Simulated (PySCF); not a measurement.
# COSe: NMR shieldings, spin-spin couplings, relativistic core levels

Aim: compute the NMR shieldings, spin-spin couplings, relativistic core levels of COSe (`O=C=[Se]`).

Computed with PySCF 2.14.0 and routines of our own; the level stands in each step. Atoms count from 0.

## 1. The starting structure

3 atoms, charge 0, multiplicity 1; geometry from: GFN2-xTB.

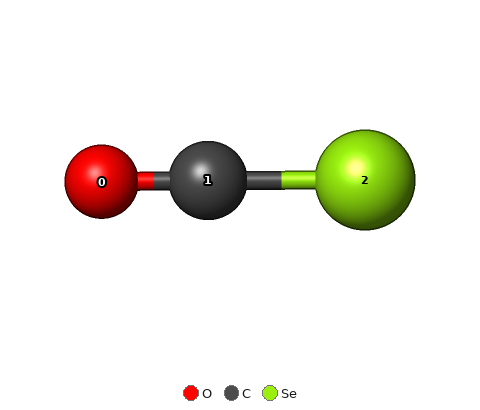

The starting geometry (oxygen red, carbon dark grey, selenium green).

## 2. Optimising the geometry at PBE0-D3(BJ)/def2-SVP

The job: settings as JSON, then the geometry in Å.

```
{"job": {"xc": "PBE0", "basis": "def2-SVP", "d3": "d3bj", "grid": 1, "maxiter": 30, "shake": 0.01, "kind": "geom"}, "charge": 0, "multiplicity": 1}
O     -1.121700     0.742800    -0.002300
C     -0.149660     0.183990    -0.006620
Se     1.277370    -0.651330    -0.010260
```

Command:

```console
OMP_NUM_THREADS=1 python heavy_run.py task.json out
```

One launch serves the whole session: the jobs run in the order shown.

The log of the run:

```text
step   0  E = -2514.10282912  max force = 0.074354
step   1  E = -2514.10769496  max force = 0.015591
step   2  E = -2514.10782927  max force = 0.005211
step   3  E = -2514.10784353  max force = 0.000148
optimisation converged
```

It took 3.5 s on 1 thread of Arm Neoverse V2, shared host; peak memory 0.27 GiB.

Step by step:

```tsv
step	energy from step 0 (eV)	largest force component (eV/Å)
0	0.0000	3.8234
1	-0.1324	0.8017
2	-0.1361	0.2680
3	-0.1364	0.0076
```

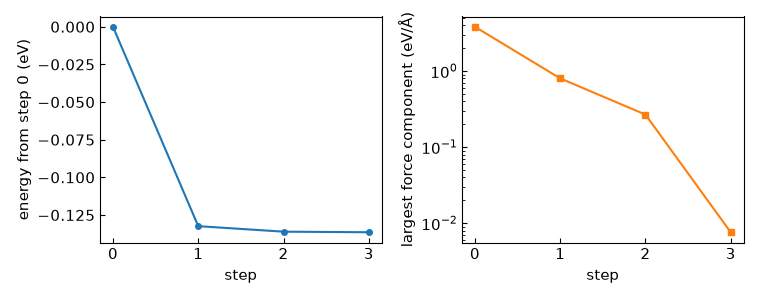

Energy and largest force along the relaxation.

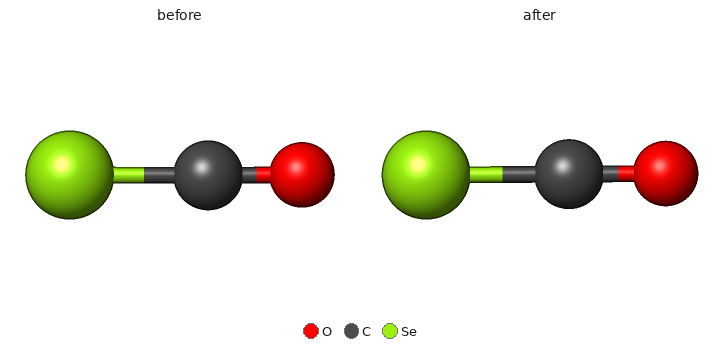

Before and after, at one scale.

Distances of close pairs at the start and the end, largest changes first:

```tsv
bond	before (Å)	after (Å)	change (Å)
C1–Se2	1.654	1.707	+0.054
O0–C1	1.121	1.154	+0.033
```

The end geometry stands in the next job.

```tsv
at the end point	value
point group (found at 0.08 Å tolerance)	Cinfv
rotational constants (GHz, main isotopes)	4.036, 4.036
dipole moment (D)	0.69
```

## 3. NMR shieldings: PBE0/pcJ-2 Se:dyall-v3z (triple-zeta basis), spin–orbit

The job: settings as JSON, then the geometry in Å.

```
{"job": {"kind": "hnmr", "xc": "PBE0", "basis": {"default": "pcJ-2", "Se": "dyall-v3z"}, "rel": "so"}, "charge": 0, "multiplicity": 1}
O     -1.191103     0.818887     0.009117
C     -0.190615     0.244096    -0.001111
Se     1.289118    -0.607137    -0.016038
```

With the program's defaults for keys left out, this is: PBE0/pcJ-2 Se:dyall-v3z GIAO NMR shielding, X2C with spin-orbit coupling, screened-nuclear two-electron part, Gaussian nuclei, gas phase.

The log of the run:

```text
spin-free SCF
coarse grid: 17696 points
cycle   1  E = -2542.9376450256  dE =  4.395e-01  |g| = 6.632e-01  |ddm| = 1.572e+00
cycle   2  E = -2542.5966837379  dE =  3.410e-01  |g| = 1.514e+00  |ddm| = 7.794e-01
cycle   3  E = -2543.0046347943  dE = -4.080e-01  |g| = 1.602e-01  |ddm| = 6.046e-01
cycle   4  E = -2543.0063000864  dE = -1.665e-03  |g| = 1.537e-01  |ddm| = 2.210e-01
cycle   5  E = -2543.0125374745  dE = -6.237e-03  |g| = 1.779e-02  |ddm| = 9.286e-02
cycle   6  E = -2543.0125975174  dE = -6.004e-05  |g| = 2.073e-03  |ddm| = 1.019e-02
cycle   7  E = -2543.0125982285  dE = -7.111e-07  |g| = 6.264e-04  |ddm| = 1.376e-03
final grid: 35496 points
cycle   8  E = -2543.0126158080  dE = -5.705e-07  |g| = 3.988e-03  |ddm| = 7.465e-04
cycle   9  E = -2543.0126156347  dE =  1.733e-07  |g| = 1.076e-03  |ddm| = 9.415e-04
cycle  10  E = -2543.0126151547  dE =  4.800e-07  |g| = 1.587e-03  |ddm| = 1.679e-03
cycle  11  E = -2543.0126158686  dE = -7.139e-07  |g| = 4.181e-04  |ddm| = 1.234e-03
cycle  12  E = -2543.0126158902  dE = -2.164e-08  |g| = 8.086e-05  |ddm| = 2.040e-04
cycle  13  E = -2543.0126158913  dE = -1.131e-09  |g| = 5.487e-06  |ddm| = 3.200e-05
converged SCF energy = -2543.0126158913
two-component SCF
cycle   1  E = -2542.9564303347  dE = -2.543e+03  |FDS-SDF| = 2.353e+01
cycle   2  E = -2543.0781271652  dE = -1.217e-01  |FDS-SDF| = 8.784e-02
cycle   3  E = -2543.0782437589  dE = -1.166e-04  |FDS-SDF| = 3.937e-03
cycle   4  E = -2543.0782536408  dE = -9.882e-06  |FDS-SDF| = 2.185e-03
cycle   5  E = -2543.0782551163  dE = -1.476e-06  |FDS-SDF| = 1.332e-03
cycle   6  E = -2543.0782559948  dE = -8.785e-07  |FDS-SDF| = 7.072e-04
cycle   7  E = -2543.0782561607  dE = -1.659e-07  |FDS-SDF| = 2.026e-04
cycle   8  E = -2543.0782561861  dE = -2.536e-08  |FDS-SDF| = 1.061e-04
cycle   9  E = -2543.0782561902  dE = -4.103e-09  |FDS-SDF| = 2.710e-05
converged, E = -2543.0782561902

Field gradients (au) and densities at the nuclei (bohr^-3)
atom        Vxx        Vyy        Vzz        centre      nuclear mean
  0 O     -0.0618    -0.0619     0.1237        313.582        313.566
  1 C      0.2437     0.2438    -0.4874        127.064        127.060
  2 Se    -2.6069    -2.6071     5.2140      39516.337      38984.034
without picture change
  2 Se                           5.3915                     69228.196

Core orbital energies (eV)
atom   shell        mean    spread
  2 Se 1s       -12551.797   0.000
  2 Se 2s        -1628.054   0.000
  2 Se 3s         -222.634   0.000
  2 Se 4s          -20.464   0.000
  2 Se 2p1/2     -1458.832   0.000
  2 Se 2p3/2     -1417.155   0.046
  2 Se 3p1/2      -164.360   0.000
  2 Se 3p3/2      -158.386   0.168
  2 Se 3d3/2       -57.978   0.211
  2 Se 3d5/2       -57.076   0.283

Shielding tensors (ppm)
atom      isotropic    diamagn.    paramagn.     s11        s22        s33       span
  0 O        25.24      393.72     -368.48    -171.08    -171.08     417.89     588.97
  1 C        18.06      258.36     -240.30    -118.40    -118.40     290.98     409.39
  2 Se     2561.35     2871.77     -310.42    2208.82    2208.82    3266.40    1057.58
```

It took 50 s on 1 thread of Arm Neoverse V2, shared host; peak memory 1.1 GiB.

Key values:

```tsv
quantity	value
energy from spin-orbit coupling	-0.0656 Eh
```

## 4. Spin-spin couplings: PBE0/pcJ-2 Se:dyall-v3z (triple-zeta basis), spin–orbit

The job: settings as JSON, then the geometry in Å.

```
{"job": {"kind": "hj", "xc": "PBE0", "basis": {"default": "pcJ-2", "Se": "dyall-v3z"}, "rel": "so", "atoms": [2]}, "charge": 0, "multiplicity": 1}
O     -1.191103     0.818887     0.009117
C     -0.190615     0.244096    -0.001111
Se     1.289118    -0.607137    -0.016038
```

Level: PBE0/pcJ-2 Se:dyall-v3z indirect spin-spin coupling, X2C with spin-orbit coupling, screened-nuclear two-electron part, Gaussian nuclei, gas phase.

The log of the run:

```text
spin-free SCF
coarse grid: 17696 points
cycle   1  E = -2542.9376450256  dE =  4.395e-01  |g| = 6.632e-01  |ddm| = 1.572e+00
cycle   2  E = -2542.5966837379  dE =  3.410e-01  |g| = 1.514e+00  |ddm| = 7.794e-01
cycle   3  E = -2543.0046347943  dE = -4.080e-01  |g| = 1.602e-01  |ddm| = 6.046e-01
cycle   4  E = -2543.0063000864  dE = -1.665e-03  |g| = 1.537e-01  |ddm| = 2.210e-01
cycle   5  E = -2543.0125374745  dE = -6.237e-03  |g| = 1.779e-02  |ddm| = 9.286e-02
cycle   6  E = -2543.0125975174  dE = -6.004e-05  |g| = 2.073e-03  |ddm| = 1.019e-02
cycle   7  E = -2543.0125982285  dE = -7.111e-07  |g| = 6.264e-04  |ddm| = 1.376e-03
final grid: 35496 points
cycle   8  E = -2543.0126158080  dE = -5.705e-07  |g| = 3.988e-03  |ddm| = 7.465e-04
cycle   9  E = -2543.0126156347  dE =  1.733e-07  |g| = 1.076e-03  |ddm| = 9.415e-04
cycle  10  E = -2543.0126151547  dE =  4.800e-07  |g| = 1.587e-03  |ddm| = 1.679e-03
cycle  11  E = -2543.0126158686  dE = -7.139e-07  |g| = 4.181e-04  |ddm| = 1.234e-03
cycle  12  E = -2543.0126158902  dE = -2.164e-08  |g| = 8.086e-05  |ddm| = 2.040e-04
cycle  13  E = -2543.0126158913  dE = -1.131e-09  |g| = 5.487e-06  |ddm| = 3.200e-05
converged SCF energy = -2543.0126158913
two-component SCF
cycle   1  E = -2542.9564303347  dE = -2.543e+03  |FDS-SDF| = 2.353e+01
cycle   2  E = -2543.0781271652  dE = -1.217e-01  |FDS-SDF| = 8.784e-02
cycle   3  E = -2543.0782437589  dE = -1.166e-04  |FDS-SDF| = 3.937e-03
cycle   4  E = -2543.0782536408  dE = -9.882e-06  |FDS-SDF| = 2.185e-03
cycle   5  E = -2543.0782551163  dE = -1.476e-06  |FDS-SDF| = 1.332e-03
cycle   6  E = -2543.0782559948  dE = -8.785e-07  |FDS-SDF| = 7.072e-04
cycle   7  E = -2543.0782561607  dE = -1.659e-07  |FDS-SDF| = 2.026e-04
cycle   8  E = -2543.0782561861  dE = -2.536e-08  |FDS-SDF| = 1.061e-04
cycle   9  E = -2543.0782561902  dE = -4.103e-09  |FDS-SDF| = 2.710e-05
converged, E = -2543.0782561902

Indirect spin-spin couplings
  i        j     bonds      J/Hz   K/1e19 T2/J   anisotropy/Hz
  2  77Se   0  17O    2      -16.00       51.27      -228.3
  2  77Se   1  13C    1     -367.01     -634.14       472.9
```

Wall time 41 s (1 thread of Arm Neoverse V2, shared host); peak memory 0.8 GiB.

Key values:

```tsv
quantity	value
energy from spin-orbit coupling	-0.0656 Eh
```

## 5. Relativistic core levels: PBE0/pcJ-2 Se:dyall-v3z (triple-zeta basis), spin–orbit

The job: settings as JSON, then the geometry in Å.

```
{"job": {"kind": "hxps", "xc": "PBE0", "basis": {"default": "pcJ-2", "Se": "dyall-v3z"}, "rel": "so", "holes": [[2, "3d"]]}, "charge": 0, "multiplicity": 1}
O     -1.191103     0.818887     0.009117
C     -0.190615     0.244096    -0.001111
Se     1.289118    -0.607137    -0.016038
```

With the program's defaults for keys left out, this is: PBE0/pcJ-2 Se:dyall-v3z core ionisation, delta-SCF with one localised hole, X2C with spin-orbit coupling, screened-nuclear two-electron part, Gaussian nuclei, gas phase.

The log of the run:

```text
spin-free SCF
coarse grid: 17696 points
cycle   1  E = -2542.9376450256  dE =  4.395e-01  |g| = 6.632e-01  |ddm| = 1.572e+00
cycle   2  E = -2542.5966837379  dE =  3.410e-01  |g| = 1.514e+00  |ddm| = 7.794e-01
cycle   3  E = -2543.0046347943  dE = -4.080e-01  |g| = 1.602e-01  |ddm| = 6.046e-01
cycle   4  E = -2543.0063000864  dE = -1.665e-03  |g| = 1.537e-01  |ddm| = 2.210e-01
cycle   5  E = -2543.0125374745  dE = -6.237e-03  |g| = 1.779e-02  |ddm| = 9.286e-02
cycle   6  E = -2543.0125975174  dE = -6.004e-05  |g| = 2.073e-03  |ddm| = 1.019e-02
cycle   7  E = -2543.0125982285  dE = -7.111e-07  |g| = 6.264e-04  |ddm| = 1.376e-03
final grid: 35496 points
cycle   8  E = -2543.0126158080  dE = -5.705e-07  |g| = 3.988e-03  |ddm| = 7.465e-04
cycle   9  E = -2543.0126156347  dE =  1.733e-07  |g| = 1.076e-03  |ddm| = 9.415e-04
cycle  10  E = -2543.0126151547  dE =  4.800e-07  |g| = 1.587e-03  |ddm| = 1.679e-03
cycle  11  E = -2543.0126158686  dE = -7.139e-07  |g| = 4.181e-04  |ddm| = 1.234e-03
cycle  12  E = -2543.0126158902  dE = -2.164e-08  |g| = 8.086e-05  |ddm| = 2.040e-04
cycle  13  E = -2543.0126158913  dE = -1.131e-09  |g| = 5.487e-06  |ddm| = 3.200e-05
converged SCF energy = -2543.0126158913
two-component SCF
cycle   1  E = -2542.9564303347  dE = -2.543e+03  |FDS-SDF| = 2.353e+01
cycle   2  E = -2543.0781271652  dE = -1.217e-01  |FDS-SDF| = 8.784e-02
cycle   3  E = -2543.0782437589  dE = -1.166e-04  |FDS-SDF| = 3.937e-03
cycle   4  E = -2543.0782536408  dE = -9.882e-06  |FDS-SDF| = 2.185e-03
cycle   5  E = -2543.0782551163  dE = -1.476e-06  |FDS-SDF| = 1.332e-03
cycle   6  E = -2543.0782559948  dE = -8.785e-07  |FDS-SDF| = 7.072e-04
cycle   7  E = -2543.0782561607  dE = -1.659e-07  |FDS-SDF| = 2.026e-04
cycle   8  E = -2543.0782561861  dE = -2.536e-08  |FDS-SDF| = 1.061e-04
cycle   9  E = -2543.0782561902  dE = -4.103e-09  |FDS-SDF| = 2.710e-05
converged, E = -2543.0782561902

Field gradients (au) and densities at the nuclei (bohr^-3)
atom        Vxx        Vyy        Vzz        centre      nuclear mean
  0 O     -0.0618    -0.0619     0.1237        313.582        313.566
  1 C      0.2437     0.2438    -0.4874        127.064        127.060
  2 Se    -2.6069    -2.6071     5.2140      39516.337      38984.034
without picture change
  2 Se                           5.3915                     69228.196

Core orbital energies (eV)
atom   shell        mean    spread
  2 Se 1s       -12551.797   0.000
  2 Se 2s        -1628.054   0.000
  2 Se 3s         -222.634   0.000
  2 Se 4s          -20.464   0.000
  2 Se 2p1/2     -1458.832   0.000
  2 Se 2p3/2     -1417.155   0.046
  2 Se 3p1/2      -164.360   0.000
  2 Se 3p3/2      -158.386   0.168
  2 Se 3d3/2       -57.978   0.211
  2 Se 3d5/2       -57.076   0.283

hole in 3d5/2 of atom 2
cycle   1  E = -2540.4424844276  dE = -2.540e+03  |FDS-SDF| = 2.074e+00
cycle   2  E = -2540.4330483547  dE =  9.436e-03  |FDS-SDF| = 2.299e+00
cycle   3  E = -2540.7596093868  dE = -3.266e-01  |FDS-SDF| = 3.846e-01
cycle   4  E = -2540.7732287203  dE = -1.362e-02  |FDS-SDF| = 2.242e-01
cycle   5  E = -2540.7819933989  dE = -8.765e-03  |FDS-SDF| = 3.364e-02
cycle   6  E = -2540.7822053703  dE = -2.120e-04  |FDS-SDF| = 1.022e-02
cycle   7  E = -2540.7822360227  dE = -3.065e-05  |FDS-SDF| = 1.976e-03
cycle   8  E = -2540.7822374069  dE = -1.384e-06  |FDS-SDF| = 2.973e-04
cycle   9  E = -2540.7822375028  dE = -9.593e-08  |FDS-SDF| = 1.171e-04
converged, E = -2540.7822375028

Core binding energies (eV)
atom   line    delta-SCF   -orbital   splitting
  2 Se 3d5/2      62.416      57.08     0.902
```

It took 30 s on 1 thread of Arm Neoverse V2, shared host; peak memory 0.88 GiB.

In short:

```tsv
quantity	value
energy from spin-orbit coupling	-0.0656 Eh
```

## 6. Summary of results

| quantity | value |
| --- | --- |
| point group | Cinfv |
| rotational constants (main isotopes) | 4.04, 4.04 GHz |
| energy from spin-orbit coupling (step 3, PBE0/pcJ-2 Se:dyall-v3z (triple-zeta basis), spin–orbit) | -0.0656 Eh |
| shieldings (step 3, PBE0/pcJ-2 Se:dyall-v3z (triple-zeta basis), spin–orbit) | O0 25.2, C1 18.1, Se2 2561.3 ppm |
| energy from spin-orbit coupling (step 4, PBE0/pcJ-2 Se:dyall-v3z (triple-zeta basis), spin–orbit) | -0.0656 Eh |
| largest reduced coupling (step 4, PBE0/pcJ-2 Se:dyall-v3z (triple-zeta basis), spin–orbit) | Se2–C1: J = -367.0 Hz, K = -634·10¹⁹ T²/J |
| Se2 3d5/2 binding energy (step 5, PBE0/pcJ-2 Se:dyall-v3z (triple-zeta basis), spin–orbit) | 62.4 eV, 3d3/2 63.3 eV |
| energy from spin-orbit coupling (step 5, PBE0/pcJ-2 Se:dyall-v3z (triple-zeta basis), spin–orbit) | -0.0656 Eh |

Relaxing lowered the energy by 0.136 eV in 3 steps; the close pair that moved most is C1–Se2, from 1.654 to 1.707 Å. In step 3, Se2 has the widest tensor, 1058 ppm.
